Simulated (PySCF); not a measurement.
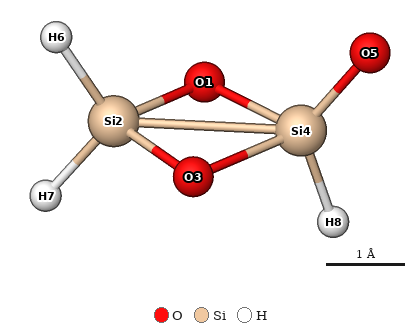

The structure as given in the input (ball-and-stick view, seen at a tilt; atoms are numbered from 1 in the order of the input). Bond lengths as drawn: H–Si 1.45 to 1.47 Å, O–Si 1.51 to 1.78 Å and Si–Si 2.43 Å.

## Geometry relaxation, with input and output: Si$_{2}$H$_{3}$O$_{3}$ (charge −1)

Si$_{2}$H$_{3}$O$_{3}$, charge −1, computed with PBE0-D3(BJ)/def2-SVP geometry optimisation, gas phase (PySCF 2.14.0).

### The input
```
{"job": {"xc": "PBE0", "basis": "def2-SVP", "d3": "d3bj", "grid": 2, "kind": "geom", "shake": 0.01}, "charge": -1, "multiplicity": 1}
O     -0.132599    -0.103005    -1.167885
Si    -1.079168    -0.354212     0.129339
O      0.088791     0.001220     1.170438
Si     1.198713     0.440181    -0.148727
O      1.599758     1.887060    -0.254456
H     -2.218571     0.566532     0.225369
H     -1.486115    -1.754311     0.228454
H      2.075267    -0.712018    -0.210434
```

The first line tells a small driver script what to run in PySCF; the rest is the geometry in Å.

Machine: 1 CPU thread, shared host.

Launch command:
```bash
OMP_NUM_THREADS=1 python <driver script> task.json out
```

### Log
```
step   0  E = -805.82648246  max force = 0.045242
step   1  E = -805.83713883  max force = 0.009026
step   2  E = -805.83755605  max force = 0.003229
step   3  E = -805.83770289  max force = 0.001501
step   4  E = -805.83773851  max force = 0.001529
step   5  E = -805.83777228  max force = 0.000905
step   6  E = -805.83777850  max force = 0.000770
step   7  E = -805.83778176  max force = 0.000571
step   8  E = -805.83778434  max force = 0.000649
step   9  E = -805.83778899  max force = 0.000948
step  10  E = -805.83779651  max force = 0.000914
step  11  E = -805.83780449  max force = 0.000896
step  12  E = -805.83780916  max force = 0.000655
step  13  E = -805.83781129  max force = 0.000448
optimisation converged
```

### Trajectory as extended XYZ (Å, eV, eV/Å), 14 frames, from step=0 to step=13
```
8
Properties=species:S:1:pos:R:3:forces:R:3 step=0 energy=-21927.65548
O    -0.1326   -0.1030   -1.1679    0.3611   0.1755  -1.5139
Si   -1.0792   -0.3542    0.1293   -0.5056  -0.1923  -0.3849
O     0.0888    0.0012    1.1704    1.4379   0.4593   1.7067
Si    1.1987    0.4402   -0.1487   -2.1552  -1.5735   0.3018
O     1.5998    1.8871   -0.2545    1.2538   2.3264  -0.1813
H    -2.2186    0.5665    0.2254   -0.7888   0.1654   0.0161
H    -1.4861   -1.7543    0.2284   -0.6457  -0.7404   0.0734
H     2.0753   -0.7120   -0.2104    1.0426  -0.6204  -0.0179
8
Properties=species:S:1:pos:R:3:forces:R:3 step=1 energy=-21927.94545
O    -0.1767   -0.0907   -1.2034    0.1413   0.0859   0.1184
Si   -1.1231   -0.3971    0.1191   -0.2857  -0.0418   0.0149
O     0.0776    0.0033    1.1922   -0.0824  -0.0196   0.1383
Si    1.1591    0.4365   -0.1300   -0.0477  -0.3978  -0.2412
O     1.7253    1.8645   -0.2436    0.0827   0.4642  -0.0288
H    -2.3854    0.4290    0.2237    0.1410   0.0521  -0.0105
H    -1.6449   -1.8082    0.2377    0.1590  -0.0342  -0.0154
H     2.1726   -0.6811   -0.2039   -0.1082  -0.1089   0.0245
8
Properties=species:S:1:pos:R:3:forces:R:3 step=2 energy=-21927.95681
O    -0.1776   -0.0870   -1.2002    0.0923   0.0585   0.0322
Si   -1.1248   -0.3971    0.1210   -0.1157  -0.0164   0.0505
O     0.0757    0.0034    1.1945   -0.0390  -0.0058   0.0970
Si    1.1574    0.4350   -0.1338   -0.0177  -0.1086  -0.1661
O     1.7177    1.8720   -0.2487    0.0191   0.1159  -0.0029
H    -2.3715    0.4431    0.2263    0.0351   0.0221  -0.0092
H    -1.6260   -1.8145    0.2375    0.0823  -0.0182  -0.0191
H     2.1537   -0.6986   -0.2049   -0.0564  -0.0475   0.0176
8
Properties=species:S:1:pos:R:3:forces:R:3 step=3 energy=-21927.96080
O    -0.1818   -0.0776   -1.1978    0.0245   0.0381   0.0000
Si   -1.1259   -0.3934    0.1259    0.0088  -0.0064   0.0655
O     0.0754    0.0083    1.1987   -0.0230   0.0141   0.0113
Si    1.1551    0.4336   -0.1403    0.0137   0.0531  -0.0711
O     1.7211    1.8721   -0.2571   -0.0107  -0.0772   0.0093
H    -2.3671    0.4505    0.2328   -0.0202  -0.0057  -0.0061
H    -1.6018   -1.8186    0.2368    0.0121  -0.0074  -0.0156
H     2.1297   -0.7187   -0.2074   -0.0052  -0.0087   0.0067
8
Properties=species:S:1:pos:R:3:forces:R:3 step=4 energy=-21927.96177
O    -0.1873   -0.0691   -1.1962   -0.0042   0.0287  -0.0044
Si   -1.1265   -0.3895    0.1310    0.0366  -0.0095   0.0508
O     0.0768    0.0148    1.2003   -0.0218   0.0198  -0.0164
Si    1.1546    0.4328   -0.1456    0.0191   0.0521  -0.0265
O     1.7313    1.8668   -0.2644   -0.0084  -0.0786   0.0066
H    -2.3713    0.4489    0.2399   -0.0205  -0.0104  -0.0017
H    -1.5903   -1.8188    0.2376   -0.0065  -0.0024  -0.0089
H     2.1174   -0.7296   -0.2109    0.0057   0.0002   0.0005
8
Properties=species:S:1:pos:R:3:forces:R:3 step=5 energy=-21927.96269
O    -0.2012   -0.0516   -1.1928   -0.0357   0.0088  -0.0067
Si   -1.1276   -0.3812    0.1430    0.0466  -0.0145   0.0044
O     0.0815    0.0301    1.2017   -0.0116   0.0198  -0.0343
Si    1.1545    0.4306   -0.1577    0.0160   0.0081   0.0348
O     1.7564    1.8523   -0.2825    0.0023  -0.0247  -0.0020
H    -2.3820    0.4424    0.2587   -0.0072  -0.0067   0.0072
H    -1.5732   -1.8169    0.2429   -0.0187   0.0039   0.0056
H     2.0962   -0.7496   -0.2217    0.0084   0.0053  -0.0090
8
Properties=species:S:1:pos:R:3:forces:R:3 step=6 energy=-21927.96286
O    -0.2097   -0.0449   -1.1913   -0.0298  -0.0013  -0.0039
Si   -1.1276   -0.3775    0.1498    0.0232  -0.0111  -0.0177
O     0.0857    0.0375    1.2010    0.0019   0.0120  -0.0219
Si    1.1549    0.4287   -0.1645    0.0073  -0.0121   0.0396
O     1.7687    1.8443   -0.2938    0.0054   0.0069  -0.0053
H    -2.3858    0.4402    0.2713    0.0011  -0.0002   0.0095
H    -1.5703   -1.8142    0.2500   -0.0110   0.0041   0.0095
H     2.0888   -0.7578   -0.2307    0.0017   0.0018  -0.0098
8
Properties=species:S:1:pos:R:3:forces:R:3 step=7 energy=-21927.96295
O    -0.2196   -0.0411   -1.1902   -0.0117  -0.0095   0.0002
Si   -1.1273   -0.3740    0.1576   -0.0087  -0.0015  -0.0294
O     0.0924    0.0436    1.1993    0.0171   0.0003  -0.0012
Si    1.1555    0.4258   -0.1727   -0.0033  -0.0171   0.0258
O     1.7786    1.8364   -0.3080    0.0044   0.0228  -0.0062
H    -2.3863    0.4414    0.2875    0.0066   0.0054   0.0093
H    -1.5716   -1.8102    0.2623    0.0008   0.0023   0.0092
H     2.0829   -0.7655   -0.2442   -0.0051  -0.0027  -0.0077
8
Properties=species:S:1:pos:R:3:forces:R:3 step=8 energy=-21927.96302
O    -0.2311   -0.0399   -1.1889    0.0074  -0.0140   0.0024
Si   -1.1268   -0.3702    0.1669   -0.0334   0.0099  -0.0265
O     0.1022    0.0480    1.1971    0.0257  -0.0112   0.0164
Si    1.1560    0.4217   -0.1830   -0.0101  -0.0087   0.0042
O     1.7861    1.8283   -0.3261    0.0004   0.0211  -0.0048
H    -2.3835    0.4473    0.3084    0.0083   0.0078   0.0068
H    -1.5751   -1.8046    0.2798    0.0094   0.0003   0.0058
H     2.0766   -0.7744   -0.2625   -0.0077  -0.0052  -0.0043
8
Properties=species:S:1:pos:R:3:forces:R:3 step=9 energy=-21927.96315
O    -0.2499   -0.0408   -1.1866    0.0280  -0.0155   0.0011
Si   -1.1260   -0.3633    0.1830   -0.0488   0.0234  -0.0053
O     0.1207    0.0518    1.1934    0.0244  -0.0238   0.0299
Si    1.1564    0.4138   -0.2009   -0.0138   0.0091  -0.0262
O     1.7942    1.8158   -0.3573   -0.0054   0.0066  -0.0006
H    -2.3751    0.4622    0.3444    0.0070   0.0075   0.0016
H    -1.5819   -1.7940    0.3105    0.0142  -0.0020  -0.0013
H     2.0662   -0.7893   -0.2947   -0.0057  -0.0053   0.0006
8
Properties=species:S:1:pos:R:3:forces:R:3 step=10 energy=-21927.96335
O    -0.2681   -0.0442   -1.1840    0.0349  -0.0103  -0.0001
Si   -1.1254   -0.3557    0.1994   -0.0366   0.0273   0.0216
O     0.1408    0.0515    1.1898    0.0087  -0.0266   0.0284
Si    1.1562    0.4049   -0.2195   -0.0134   0.0181  -0.0470
O     1.7981    1.8039   -0.3888   -0.0068  -0.0085   0.0040
H    -2.3633    0.4821    0.3809    0.0028   0.0042  -0.0032
H    -1.5901   -1.7820    0.3416    0.0099  -0.0025  -0.0075
H     2.0563   -0.8043   -0.3278    0.0005  -0.0017   0.0038
8
Properties=species:S:1:pos:R:3:forces:R:3 step=11 energy=-21927.96357
O    -0.2810   -0.0485   -1.1815    0.0259  -0.0011  -0.0001
Si   -1.1252   -0.3489    0.2123   -0.0054   0.0183   0.0378
O     0.1569    0.0475    1.1877   -0.0115  -0.0176   0.0134
Si    1.1558    0.3971   -0.2339   -0.0099   0.0123  -0.0461
O     1.7986    1.7948   -0.4118   -0.0035  -0.0142   0.0061
H    -2.3521    0.5015    0.4080   -0.0015   0.0003  -0.0054
H    -1.5980   -1.7714    0.3636   -0.0005  -0.0009  -0.0093
H     2.0496   -0.8157   -0.3526    0.0063   0.0029   0.0035
8
Properties=species:S:1:pos:R:3:forces:R:3 step=12 energy=-21927.96369
O    -0.2881   -0.0509   -1.1796    0.0118   0.0048   0.0004
Si   -1.1254   -0.3438    0.2205    0.0183   0.0050   0.0337
O     0.1664    0.0433    1.1870   -0.0208  -0.0058  -0.0009
Si    1.1556    0.3914   -0.2427   -0.0065  -0.0005  -0.0291
O     1.7993    1.7880   -0.4245    0.0011  -0.0083   0.0052
H    -2.3449    0.5153    0.4233   -0.0030  -0.0012  -0.0041
H    -1.6047   -1.7638    0.3744   -0.0081   0.0014  -0.0065
H     2.0463   -0.8232   -0.3666    0.0072   0.0046   0.0014
8
Properties=species:S:1:pos:R:3:forces:R:3 step=13 energy=-21927.96375
O    -0.2927   -0.0519   -1.1779    0.0009   0.0056   0.0003
Si   -1.1256   -0.3395    0.2265    0.0230  -0.0045   0.0187
O     0.1726    0.0401    1.1867   -0.0179   0.0023  -0.0075
Si    1.1559    0.3865   -0.2489   -0.0026  -0.0085  -0.0102
O     1.8016    1.7818   -0.4325    0.0038   0.0003   0.0032
H    -2.3399    0.5259    0.4332   -0.0020  -0.0008  -0.0017
H    -1.6117   -1.7573    0.3804   -0.0093   0.0026  -0.0025
H     2.0445   -0.8293   -0.3757    0.0041   0.0031  -0.0004
```

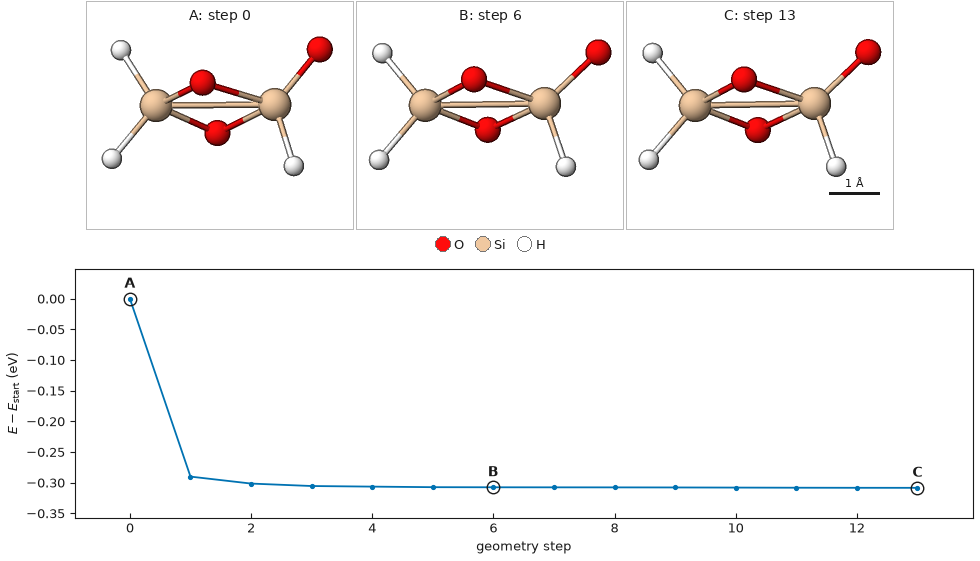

Frames of the relaxation (ball-and-stick view, seen at a tilt) above the curves, on which the letters mark them (steps are counted from 0).

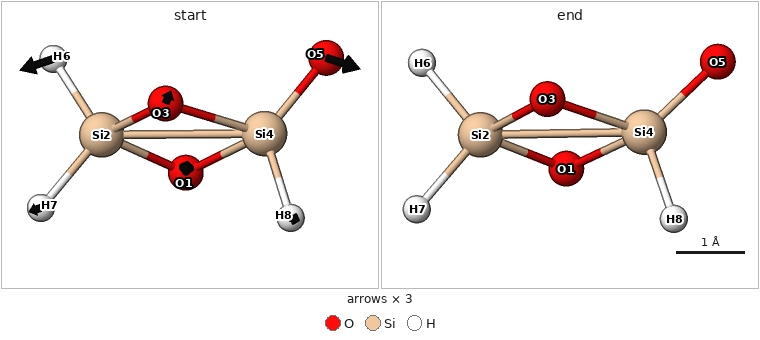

Before (left) and after (right) the relaxation, at one scale (ball-and-stick view, seen at a tilt). The black arrows give the displacements, magnified 3 times. Over 13 geometry steps the energy falls by 0.308 eV. The largest force component goes from 2.3 to 0.023 eV/Å. O5 moves most after the best rigid fit: 0.19 Å. Largest moves by element: O 0.19 Å, H 0.18 Å, Si 0.03 Å. Distances before and after: Si4–H8 1.449 → 1.511 Å, Si2–O3 1.604 → 1.659 Å, Si2–H7 1.461 → 1.507 Å, Si4–O5 1.505 → 1.548 Å. Among the angles that change: O5–Si4–H8 126.9° → 118.0°, Si2–Si4–O5 124.9° → 132.9°, H6–Si2–H7 112.4° → 105.5°. (Atoms are counted from 1 in the order of the input.)

### Results in brief

```csv
quantity,value
outcome,converged
total energy,−805.837811 hartree
point group,Cs
wall time,68 s
peak memory,0.47 GiB
```

Hardware used: one thread of Intel Xeon Platinum 8259CL. The machine was shared with other jobs.
